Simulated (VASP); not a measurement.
# Lattice of SnTe across functionals and dispersion corrections

How close do the usual functionals, with and without dispersion, come to the cell of SnTe? The levels: LDA, PBEsol, PBE, r2SCAN, PBE + D3(BJ), r2SCAN + rVV10, PBE + D4 and vdW-DF-cx. LASPH is on for some levels and off for others; the table marks which. The start is a cell from a database of measured crystal structures.

Method: LDA; plane waves and PAW (Sn_d, Te), in the first sound run; inputs show where later runs differ, in VASP 6.6.1.

The database entry behind the starting cell differs from later determinations by our own check (about 0.3 % short), so it need not match the best structure at ambient conditions.

**1. The structure**

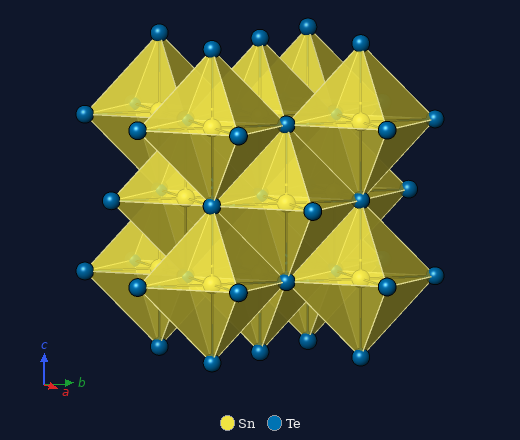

The cell as given, slightly off an axis (tin yellow, tellurium blue). This picture shows the conventional cell, with its axes. Some periodic images of atoms are drawn too.

Structure file:

```xyz
2
Lattice="0.0000 3.1509 3.1509 3.1509 0.0000 3.1509 3.1509 3.1509 0.0000" Properties=species:S:1:pos:R:3 pbc="T T T"
Sn    0.0000    0.0000    0.0000
Te    3.1509    3.1509    3.1509
```

**2. Relaxation with LDA**

The start need not lie at this functional's minimum. ISIF = 3 frees volume, shape and positions, and EDIFFG sets the threshold on forces and stress at which the search stops. LDA, the lowest rung, knows the local density alone.

The input, INCAR:

```
SYSTEM = SnTe
PREC = Accurate
ENCUT = 520
EDIFF = 1E-06
NELM = 100
ISMEAR = -1
SIGMA = 0.05
LREAL = .FALSE.
ALGO = Normal
GGA = CA
NBANDS = 16
LORBIT = 11
LWAVE = .FALSE.
LCHARG = .FALSE.
KPAR = 2
IBRION = 2
NSW = 60
ISIF = 3
EDIFFG = -0.01
```

The input, POSCAR:

```
SnTe
1.0
    0.0000000000      3.1508500000      3.1508500000
    3.1508500000      0.0000000000      3.1508500000
    3.1508500000      3.1508500000      0.0000000000
Sn Te
1 1
Direct
    0.0000000000      0.0000000000      0.0000000000
    0.5000000000      0.5000000000      0.5000000000
```

The input, KPOINTS:

```
Automatic mesh
0
Gamma
5 5 5
0 0 0
```

Potentials, in the order of the species: Sn_d and Te (PBE family, release 64).

Started as:

```bash
$ mpirun -np 2 vasp_std
```

What it wrote:

```text
[banner, memory and clock lines left out]
running    2 mpi-ranks, on    1 nodes
 distrk:  each k-point on    1 cores,    2 groups
 distr:  one band on    1 cores,    1 groups

 POSCAR found type information on POSCAR SnTe
 POSCAR found :  2 types and       2 ions
|                                                                             |
|               ----> ADVICE to this user running VASP <----                  |
|                                                                             |
|     You enforced a specific xc type in the INCAR file but a different       |
|     [... a line on the potential file left out ...]
|     I HOPE YOU KNOW WHAT YOU ARE DOING!                                     |
|                                                                             |

 LDA part: xc-table for (Slater(with rela. corr.)+CA(PZ))
 , standard interpolation
 POSCAR, INCAR and KPOINTS ok, starting setup
 FFT: planning ... GRIDC
 FFT: planning ... GRID_SOFT
 FFT: planning ... GRID
 WAVECAR not read
 entering main loop
       N       E                     dE             d eps       ncg     rms          rms(c)
DAV:   1     0.122838325124E+03    0.12284E+03   -0.96365E+03   320   0.142E+03
DAV:   2     0.108931104033E+01   -0.12175E+03   -0.11885E+03   368   0.361E+02
DAV:   3    -0.868383656729E+01   -0.97731E+01   -0.97535E+01   392   0.868E+01
DAV:   4    -0.893955175445E+01   -0.25572E+00   -0.25568E+00   408   0.158E+01
DAV:   5    -0.895119469829E+01   -0.11643E-01   -0.11643E-01   432   0.300E+00    0.490E+00
DAV:   6    -0.888405623191E+01    0.67138E-01   -0.15966E-01   480   0.363E+00    0.313E+00
DAV:   7    -0.888059780167E+01    0.34584E-02   -0.46550E-02   408   0.168E+00    0.751E-01
DAV:   8    -0.887973758481E+01    0.86022E-03   -0.65000E-03   400   0.733E-01    0.164E-01
DAV:   9    -0.887975954207E+01   -0.21957E-04   -0.53522E-04   408   0.175E-01    0.604E-02
DAV:  10    -0.887974701233E+01    0.12530E-04   -0.53142E-05   400   0.641E-02    0.266E-02
DAV:  11    -0.887974727164E+01   -0.25931E-06   -0.22470E-05   416   0.445E-02    0.156E-02
DAV:  12    -0.887974663144E+01    0.64020E-06   -0.31861E-06   368   0.194E-02
   1 F= -.88797466E+01 E0= -.88797218E+01  d E =-.887975E+01
 curvature:   0.00 expect dE= 0.000E+00 dE for cont linesearch  0.000E+00
 trial: gam= 0.00000 g(F)=  0.114E-60 g(S)=  0.229E-01 ort = 0.000E+00 (trialstep = 0.100E+01)
 search vector abs. value=  0.229E-01
 bond charge predicted
       N       E                     dE             d eps       ncg     rms          rms(c)
DAV:   1    -0.917730897911E+01   -0.29756E+00   -0.58924E+00   400   0.345E+01    0.319E+00
DAV:   2    -0.894261337661E+01    0.23470E+00   -0.40776E-01   400   0.101E+01    0.127E+00
DAV:   3    -0.889001872052E+01    0.52595E-01   -0.14644E-01   408   0.550E+00    0.268E-01
DAV:   4    -0.888831751841E+01    0.17012E-02   -0.47122E-03   352   0.623E-01    0.258E-01
DAV:   5    -0.888748946856E+01    0.82805E-03   -0.55007E-04   488   0.176E-01    0.657E-02
DAV:   6    -0.888745928155E+01    0.30187E-04   -0.69755E-05   416   0.126E-01    0.886E-03
DAV:   7    -0.888745744782E+01    0.18337E-05   -0.22933E-06   272   0.132E-02    0.404E-03
DAV:   8    -0.888745734137E+01    0.10646E-06   -0.50627E-07   184   0.766E-03
   2 F= -.88874573E+01 E0= -.88874199E+01  d E =-.771071E-02
 trial-energy change:   -0.007711  1 .order   -0.007601   -0.022933    0.007732
 step:   0.7519(harm=  0.7479)  dis= 0.00000  next Energy=    -8.888415 (dE=-0.867E-02)
 bond charge predicted
       N       E                     dE             d eps       ncg     rms          rms(c)
DAV:   1    -0.890616106891E+01   -0.18704E-01   -0.38142E-01   400   0.938E+00    0.784E-01
DAV:   2    -0.889193886568E+01    0.14222E-01   -0.23997E-02   400   0.241E+00    0.318E-01
DAV:   3    -0.888859455415E+01    0.33443E-02   -0.95515E-03   400   0.140E+00    0.638E-02
DAV:   4    -0.888849307910E+01    0.10148E-03   -0.29782E-04   360   0.158E-01    0.671E-02
DAV:   5    -0.888843811790E+01    0.54961E-04   -0.38248E-05   480   0.469E-02    0.143E-02
DAV:   6    -0.888843659256E+01    0.15253E-05   -0.58223E-06   296   0.382E-02    0.258E-03
DAV:   7    -0.888843647404E+01    0.11852E-06   -0.16904E-07   184   0.398E-03
   3 F= -.88884365E+01 E0= -.88884035E+01  d E =-.868984E-02
 curvature:  -0.37 expect dE=-0.781E-09 dE for cont linesearch -0.781E-09
 trial: gam= 0.00000 g(F)=  0.546E-61 g(S)=  0.209E-08 ort =-0.692E-05 (trialstep = 0.950E+00)
 search vector abs. value=  0.219E-08
 reached required accuracy - stopping structural energy minimisation
```

Wall time 23 s (2 MPI ranks of AMD EPYC 7R43, shared host); peak memory 0.28 GiB; 44 s of CPU time.

Lines that name or quote the potential files are left out of all logs, and their timing lines are given in words.

From OUTCAR (step 2):

```text
ion  position               nearest neighbor table
   1  0.000  0.000  0.000-   2 3.15   2 3.15   2 3.15   2 3.15   2 3.15   2 3.15
   2  0.500  0.500  0.500-   1 3.15   1 3.15   1 3.15   1 3.15   1 3.15   1 3.15

  LATTYP: Found a face centered cubic cell.
 ALAT       =     6.3017000000

 Subroutine GETGRP returns: Found 48 space group operations
 (whereof 48 operations were pure point group operations)

The static configuration has the point symmetry O_h .

 Found     10 irreducible k-points:

   k-points           NKPTS =     10   k-points in BZ     NKDIM =     10   number of bands    NBANDS=     16

   dimension x,y,z NGX =    36 NGY =   36 NGZ =   36
   dimension x,y,z NGXF=    72 NGYF=   72 NGZF=   72

   ENCUT  =  520.0 eV  38.22 Ry    6.18 a.u.   8.29  8.29  8.29*2*pi/ulx,y,z

   NELECT =      20.0000    total number of electrons

 k-points in reciprocal lattice and weights: Automatic mesh
   0.00000000  0.00000000  0.00000000       0.008
   0.20000000  0.00000000  0.00000000       0.064
   0.40000000  0.00000000  0.00000000       0.064
   0.20000000  0.20000000  0.00000000       0.048
   0.40000000  0.20000000  0.00000000       0.192
  -0.40000000  0.20000000  0.00000000       0.192
  -0.20000000  0.20000000  0.00000000       0.096
   0.40000000  0.40000000  0.00000000       0.048
  -0.40000000  0.40000000  0.00000000       0.096
  -0.40000000  0.40000000  0.20000000       0.192

 average (electrostatic) potential at core
       1-100.0058       2 -87.3615

 E-fermi :   7.1128

 k-point     1 :       0.0000    0.0000    0.0000
  band No.  band energies     occupation
    ...
      6      -6.0198      2.00000
      7       2.3678      2.00000
      8       4.8238      2.00000
      9       4.8238      2.00000
     10       4.8238      2.00000
     11      10.3871      0.00000
     12      10.3871      0.00000
     13      10.3871      0.00000
     14      11.7728      0.00000
     15      11.7728      0.00000
    ...

 k-point     2 :       0.2000    0.0000    0.0000
  band No.  band energies     occupation
    ...
      6      -5.6736      2.00000
      7       0.7947      2.00000
      8       4.8924      2.00000
      9       4.8924      2.00000
     10       5.8224      2.00000
     11       9.0081      0.00000
     12       9.0081      0.00000
     13       9.0757      0.00000
     14      11.8380      0.00000
     15      12.5835      0.00000
    ...

 k-point     3 :       0.4000    0.0000    0.0000
  band No.  band energies     occupation
    ...
      6      -4.8613      2.00000
      7      -1.1607      2.00000
      8       5.1217      2.00000
      9       5.1217      2.00000
     10       6.6609      1.99976
     11       7.5515      0.00031
     12       7.5515      0.00031
     13       7.5950      0.00013
     14      13.7155      0.00000
     15      14.7543      0.00000
    ...

  Total        0.0001699      0.0001699      0.0001699     -0.0000000      0.0000000     -0.0000000
  in kB        0.0044867      0.0044867      0.0044867     -0.0000000      0.0000000     -0.0000000
  external PRESSURE =       0.0044867 kB  Pullay stress =       0.0000000 kB

  energy-cutoff  :      520.00
  volume of cell :       60.67
      direct lattice vectors                 reciprocal lattice vectors
    -0.000000000  3.118680183  3.118680183    -0.160324230  0.160324230  0.160324230
     3.118680183 -0.000000000  3.118680183     0.160324230 -0.160324230  0.160324230
     3.118680183  3.118680183 -0.000000000     0.160324230  0.160324230 -0.160324230

 POSITION                                       TOTAL-FORCE (eV/Angst)
 -----------------------------------------------------------------------------------
      0.00000      0.00000      0.00000        -0.000000      0.000000      0.000000
      3.11868      3.11868      3.11868         0.000000      0.000000     -0.000000
 -----------------------------------------------------------------------------------
    total drift:                               -0.000000      0.000000      0.000000

  FREE ENERGIE OF THE ION-ELECTRON SYSTEM (eV)
  ---------------------------------------------------
  free  energy   TOTEN  =        -8.8884364740 eV

  energy  without entropy=       -8.8883704752  energy(sigma->0) =       -8.88840347

 reached required accuracy - stopping structural energy minimisation

 total charge
# of ion       s       p       d       tot
------------------------------------------
    1        1.353   0.779   9.995  12.127
    2        1.400   1.956   0.033   3.389
--------------------------------------------------
tot          2.753   2.735  10.028  15.516

[... 3 further parts left out ...]
```

The gap is read on the k-mesh alone, so it is an upper bound where the band edges lie off the mesh. The PAW data sets were made with PBE, though LDA sets exist; this is a small mismatch. The run keeps the 48 symmetry operations of its start, so it cannot find a distortion of lower symmetry.

Step by step:

| step | energy less that of the first step (eV) | largest force (eV/Å) | pressure (GPa) | volume (Å³) |
| --- | --- | --- | --- | --- |
| 1 | 0.0000 | 0.0000 | -1.44 | 62.56 |
| 2 | -0.0077 | 0.0000 | 0.51 | 60.05 |
| 3 | -0.0087 | 0.0000 | 0.00 | 60.67 |

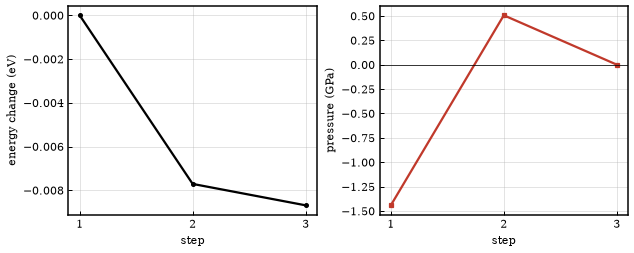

Energy and pressure along the relaxation.

| conventional cell, symmetrised | before | after | change |
| --- | --- | --- | --- |
| a (Å) | 6.302 | 6.237 | -1.0 % |
| b (Å) | 6.302 | 6.237 | -1.0 % |
| c (Å) | 6.302 | 6.237 | -1.0 % |
| volume (Å³/atom) | 31.28 | 30.33 | -3.0 % |

The relaxed structure:

```cif
data_structure
_symmetry_space_group_name_H-M 'P 1'
_symmetry_Int_Tables_number 1
_cell_length_a 4.4105
_cell_length_b 4.4105
_cell_length_c 4.4105
_cell_angle_alpha 60.000
_cell_angle_beta 60.000
_cell_angle_gamma 60.000
_cell_volume 60.67
loop_
_atom_site_label
_atom_site_type_symbol
_atom_site_fract_x
_atom_site_fract_y
_atom_site_fract_z
_atom_site_occupancy
Sn1 Sn 0.00000 0.00000 0.00000 1
Te2 Te 0.50000 0.50000 0.50000 1
```

This step gave:

```
electrons                       : 20
bands                           : 16
irreducible k-points            : 10
symmetry operations             : 48
free energy (TOTEN)             : -8.888 eV
Fermi energy                    : 7.113 eV
pressure                        : 4.49e-4 GPa
metallic                        : no
valence top at k                : -0.2, 0.2, 0
conduction bottom at k          : 0.4, 0, 0
least direct gap at k           : -0.2, 0.2, 0
SCF cycles over all ionic steps : 27
gap on the k-mesh               : 0.8491 eV
least direct gap on the k-mesh  : 0.8809 eV
```

It ends with forces that vanish by symmetry and a pressure of 0.00 GPa. The volume lies -3.0 % from that of the database's start, which holds the thermal and zero-point expansion of its experiment. LDA is known to overbind. The conventional cell has a = 6.237 Å.

[end of part 1 of 3]

[Lines on the potential files, build, host, timing and source positions are cut from VASP's logs without a mark.]

[Logs are printed without paths, hosts, clocks, repeated set-up lines and the standing remarks that a program may print on its own settings, such as how far it seeks lower states.]

[Hosts, paths, dates, database ids (printed as entryN), source tags and the programs' standing remarks are cut or masked in the printed files.]

[A measured line is paired with the nearest computed mode of its activity, which favours agreement.]

[In band tables of VASP the shares of atoms and orbitals are scaled to a sum of 1 inside the atoms' spheres.]
